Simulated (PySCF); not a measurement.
Geometry relaxation of C₅H₁₆N₂Zn (part 1 of 2)

System: C₅H₁₆N₂Zn (ZnMe2(tn)).
Method: PBE0-D3(BJ)/def2-SVP geometry optimisation, gas phase (PySCF 2.14.0).

It belongs to a series of runs on one base structure; here: chelate: tmeda to tn.

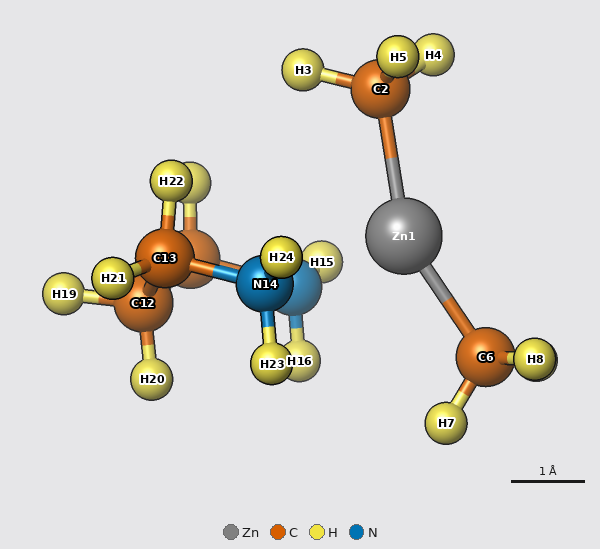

Fig. 1: The input geometry (ball-and-stick view, seen on its broad side; atoms are numbered from 1 in the order of the input). Sticks mark near contacts.

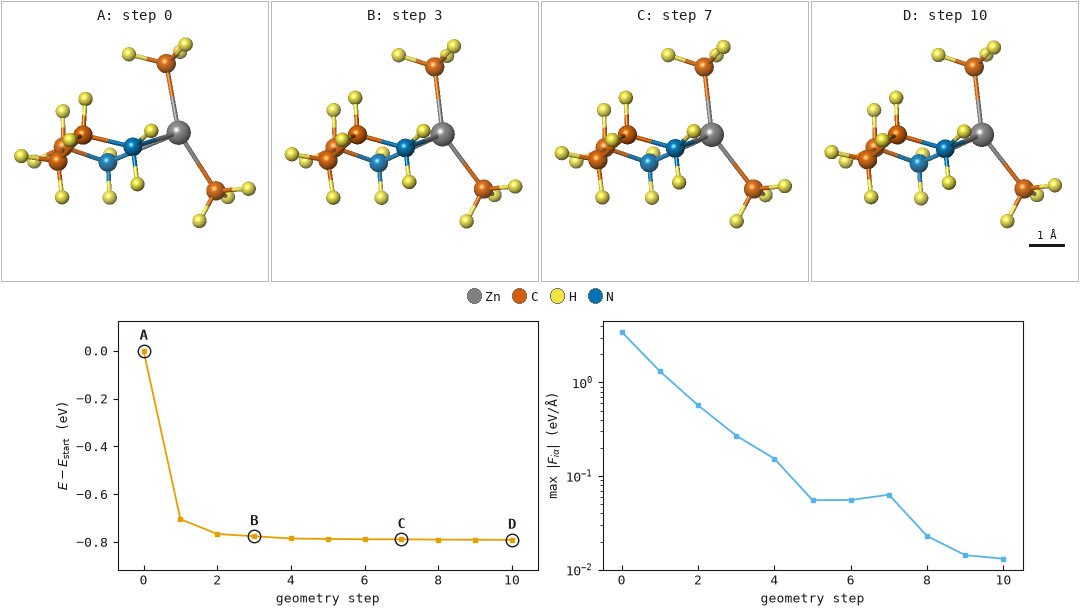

Fig. 2: Frames of the relaxation (ball-and-stick view, seen at a tilt) above the curves, on which the letters mark them (steps are counted from 0).

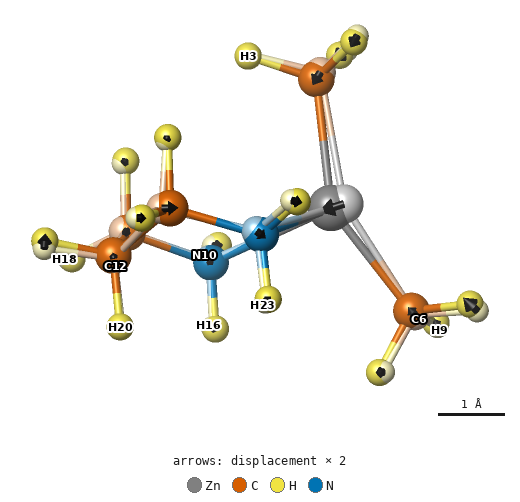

Fig. 3: Start (faint) and end (solid) with the displacements as black arrows, magnified 2 times (ball-and-stick view, seen at a tilt). The two geometries are laid on each other by the best rigid fit. Zn1 moves most after the best rigid fit: 0.21 Å. Largest moves by element: Zn 0.21 Å, H 0.16 Å, C 0.13 Å, N 0.09 Å. Among the contacts that change: Zn1–N10 2.453 → 2.254 Å, Zn1–N14 2.388 → 2.254 Å, N14–H23 1.115 → 1.020 Å, C12–C13 1.456 → 1.523 Å. Among the angles that change: N14–C13–H22 99.2° → 107.5°, C2–Zn1–C6 155.0° → 147.3°, N10–Zn1–N14 78.1° → 85.5°. The energy falls by 0.791 eV in 10 geometry steps. The largest force component goes from 3.5 to 0.013 eV/Å. (Atoms are counted from 1 in the order of the input.)

The input that produced these results follows, with the program's output.

Input:
```
{"job": {"xc": "PBE0", "basis": "def2-SVP", "d3": "d3bj", "grid": 1, "maxiter": 40, "shake": 0.03, "kind": "geom"}, "charge": 0, "multiplicity": 1}
Zn     1.475460    -0.077680     0.635280
C      0.742170    -0.043150     2.566520
H     -0.383530     0.063860     2.609620
H      1.271380     0.780570     3.170520
H      0.998350    -0.974060     3.060010
C      2.915010     0.038910    -0.781830
H      2.570920    -0.065730    -1.789680
H      3.685860    -0.772750    -0.669090
H      3.508650     0.957160    -0.691810
N     -0.084410     1.524620    -0.373510
C     -1.537800     1.279430    -0.275430
C     -1.908470     0.003310    -0.991720
C     -1.592830    -1.249620    -0.320430
N     -0.125450    -1.523680    -0.388260
H      0.132650     2.385790     0.039660
H      0.188670     1.654650    -1.357910
H     -1.754380     1.247150     0.752310
H     -2.119980     2.138260    -0.713950
H     -3.020570    -0.023900    -1.091630
H     -1.585070     0.017710    -2.007900
H     -2.147070    -2.113480    -0.732530
H     -1.719040    -1.253250     0.743610
H      0.199150    -1.589820    -1.453180
H      0.132650    -2.404820     0.021330
```

The first line tells a small driver script what to run in PySCF; the rest is the geometry in Å.

Launched with:
```bash
OMP_NUM_THREADS=2 python <driver script> task.json out
```

Log:
```
step   0  E = -2087.95800744  max force = 0.067468
step   1  E = -2087.98388071  max force = 0.025666
step   2  E = -2087.98616257  max force = 0.011106
step   3  E = -2087.98651279  max force = 0.005258
step   4  E = -2087.98685854  max force = 0.002985
step   5  E = -2087.98693029  max force = 0.001075
step   6  E = -2087.98697470  max force = 0.001079
step   7  E = -2087.98698362  max force = 0.001231
step   8  E = -2087.98702920  max force = 0.000445
step   9  E = -2087.98705243  max force = 0.000278
step  10  E = -2087.98706436  max force = 0.000255
optimisation converged
```

Trajectory as extended XYZ (Å, eV, eV/Å), 11 frames, from step=0 to step=10:
```
24
Properties=species:S:1:pos:R:3:forces:R:3 step=0 energy=-56816.23133
Zn    1.4755   -0.0777    0.6353   -0.7871   0.3106  -0.0149
C     0.7422   -0.0432    2.5665    0.3415   1.2303  -0.4819
H    -0.3835    0.0639    2.6096    0.9141   0.1315   0.1020
H     1.2714    0.7806    3.1705   -0.9306  -0.8685  -0.6488
H     0.9983   -0.9741    3.0600    0.0736  -0.6038   0.4056
C     2.9150    0.0389   -0.7818    0.7782  -0.8774   1.6047
H     2.5709   -0.0657   -1.7897   -0.5250   0.1009  -1.1747
H     3.6859   -0.7728   -0.6691   -0.4404   0.3316   0.0424
H     3.5086    0.9572   -0.6918   -0.0325   0.3221  -0.1111
N    -0.0844    1.5246   -0.3735   -0.5047  -1.5145  -1.2331
C    -1.5378    1.2794   -0.2754    1.2605   1.0034  -2.2142
C    -1.9085    0.0033   -0.9917   -2.6429   1.1091   0.7546
C    -1.5928   -1.2496   -0.3204    2.8579  -2.3790   0.0489
N    -0.1255   -1.5237   -0.3883    0.7903   0.6841  -3.4693
H     0.1326    2.3858    0.0397    0.4592   1.7057   1.0645
H     0.1887    1.6546   -1.3579   -0.1105  -0.2589   0.3378
H    -1.7544    1.2471    0.7523   -0.6197  -0.2723   1.8292
H    -2.1200    2.1383   -0.7139    0.2025  -0.5011   0.2237
H    -3.0206   -0.0239   -1.0916    0.2929   0.3287   0.0158
H    -1.5851    0.0177   -2.0079    0.6985  -0.0237  -1.2352
H    -2.1471   -2.1135   -0.7325   -0.2091   0.1965  -0.0609
H    -1.7190   -1.2532    0.7436   -0.9231   0.3806   1.0214
H     0.1991   -1.5898   -1.4532   -0.8540   0.1184   2.9428
H     0.1326   -2.4048    0.0213   -0.0896  -0.6543   0.2507
24
Properties=species:S:1:pos:R:3:forces:R:3 step=1 energy=-56816.93538
Zn    1.3310   -0.0786    0.5658   -0.1595   0.2844   0.0691
C     0.7087   -0.0315    2.4902    0.4663  -0.1067  -0.3198
H    -0.3813    0.1024    2.5955   -0.0206   0.0773   0.1256
H     1.2297    0.7718    3.0479   -0.2318  -0.0375  -0.0185
H     0.9780   -0.9705    3.0044   -0.0925  -0.0284   0.0842
C     2.8219    0.0363   -0.7717    0.3952  -0.3547   0.4755
H     2.5076   -0.0446   -1.8229   -0.0886   0.1076  -0.2008
H     3.5739   -0.7681   -0.6235   -0.1259   0.0698  -0.0523
H     3.4043    0.9675   -0.6541   -0.0753   0.0884  -0.1378
N    -0.0171    1.5306   -0.3464   -0.4070   0.0140  -0.2035
C    -1.4636    1.2876   -0.2585    0.5869   0.3359  -0.3412
C    -1.8568    0.0078   -0.9692   -1.0235   0.1476   0.1108
C    -1.4824   -1.2798   -0.2862    1.3198  -0.7507   0.1522
N    -0.0265   -1.5626   -0.3896   -0.5006   0.0975  -0.5848
H     0.2083    2.4164    0.0998    0.0971   0.0189   0.1676
H     0.2555    1.6516   -1.3235    0.0475  -0.0877   0.0433
H    -1.7109    1.2288    0.8072   -0.1441  -0.0825   0.1541
H    -2.0494    2.1278   -0.6878    0.0391  -0.0993   0.0719
H    -2.9625    0.0095   -1.0620    0.1761   0.0338   0.0850
H    -1.5184    0.0194   -2.0165    0.2475  -0.0201  -0.1006
H    -2.0665   -2.1254   -0.6944   -0.1095   0.1223  -0.0210
H    -1.6674   -1.2358    0.7964   -0.3334   0.1397   0.0187
H     0.2465   -1.6435   -1.3779   -0.0462   0.0612   0.3134
H     0.1865   -2.4692    0.0218   -0.0173  -0.0307   0.1091
24
Properties=species:S:1:pos:R:3:forces:R:3 step=2 energy=-56816.99747
Zn    1.3520   -0.0395    0.5749   -0.1884  -0.0402  -0.0837
C     0.7365   -0.0118    2.4846    0.1213  -0.3090  -0.1839
H    -0.3513    0.1320    2.5986   -0.0878   0.0192   0.0325
H     1.2262    0.7914    3.0524    0.0520   0.1397   0.1241
H     0.9855   -0.9531    3.0112   -0.0397   0.0707   0.0107
C     2.8567    0.0526   -0.7474    0.0235  -0.0983   0.0269
H     2.5232   -0.0067   -1.8037   -0.0033   0.0236   0.0581
H     3.5945   -0.7591   -0.6155    0.0132   0.0004  -0.0158
H     3.4318    0.9917   -0.6526   -0.0045   0.0107  -0.0269
N    -0.0294    1.4665   -0.3572   -0.0510   0.2950   0.0154
C    -1.4734    1.2711   -0.2747    0.2217  -0.1044   0.1342
C    -1.9106   -0.0083   -0.9717   -0.1117   0.0303  -0.1392
C    -1.4976   -1.3054   -0.2954    0.3938  -0.0292   0.0610
N    -0.0609   -1.5673   -0.4276   -0.2234   0.0321   0.5711
H     0.2510    2.3225    0.1272   -0.0911  -0.1076  -0.0743
H     0.2711    1.5788   -1.3254    0.0028  -0.0077  -0.0058
H    -1.7346    1.2016    0.7960   -0.0085   0.0405  -0.0780
H    -2.0404    2.1226   -0.6924   -0.0207   0.0364  -0.0320
H    -3.0097    0.0053   -1.0510   -0.0048  -0.0121   0.0580
H    -1.5522   -0.0037   -2.0207    0.0039   0.0019   0.0537
H    -2.1011   -2.1372   -0.7002   -0.0842  -0.0056  -0.0338
H    -1.7216   -1.2337    0.7830   -0.0051  -0.0517  -0.0556
H     0.2091   -1.6429   -1.3987    0.0955  -0.0107  -0.3990
H     0.1738   -2.4617    0.0045   -0.0032   0.0761  -0.0178
24
Properties=species:S:1:pos:R:3:forces:R:3 step=3 energy=-56817.00700
Zn    1.3229   -0.0679    0.5564    0.0121   0.2533  -0.0207
C     0.7287   -0.0439    2.4666   -0.0113  -0.0357   0.0087
H    -0.3593    0.1085    2.5960   -0.0277  -0.0188   0.0002
H     1.2145    0.7678    3.0345    0.0348   0.0190   0.0411
H     0.9737   -0.9784    3.0043   -0.0033   0.0165   0.0054
C     2.8464    0.0236   -0.7460   -0.0480   0.0530  -0.0551
H     2.5148   -0.0190   -1.8043    0.0086  -0.0290   0.0496
H     3.5845   -0.7863   -0.6200    0.0463  -0.0294  -0.0119
H     3.4140    0.9681   -0.6510    0.0100  -0.0301   0.0180
N    -0.0414    1.5401   -0.3802    0.1259  -0.0742   0.1064
C    -1.4710    1.2940   -0.2782   -0.0240  -0.0782   0.1086
C    -1.8957   -0.0046   -0.9550    0.2456   0.0275  -0.1278
C    -1.4537   -1.2984   -0.2771   -0.2704   0.2005   0.0189
N    -0.0246   -1.5417   -0.3932   -0.0808  -0.1353   0.0338
H     0.2156    2.4043    0.0987   -0.0268  -0.1028  -0.0374
H     0.2540    1.6462   -1.3502   -0.0185   0.0058  -0.0003
H    -1.7270    1.2301    0.7943    0.0391   0.0517  -0.0635
H    -2.0653    2.1242   -0.6999   -0.0890   0.0347  -0.0364
H    -2.9936   -0.0109   -1.0224   -0.0443  -0.0103   0.0320
H    -1.5354   -0.0007   -2.0040   -0.0646  -0.0103   0.0378
H    -2.0597   -2.1251   -0.6934    0.0416  -0.0462  -0.0172
H    -1.7075   -1.2303    0.7941    0.0847  -0.0659  -0.0008
H     0.2579   -1.6107   -1.3694    0.0167  -0.0305  -0.0637
H     0.2125   -2.4333    0.0415    0.0432   0.0344  -0.0259
```

Time and hardware: the PBE0-D3(BJ)/def2-SVP geometry optimisation behind this (24 atoms in its input) took 2.6 min on 2 threads of Intel Xeon 6975P-C, with a peak memory of 1.3 GiB. The host was shared, so the time is rough.
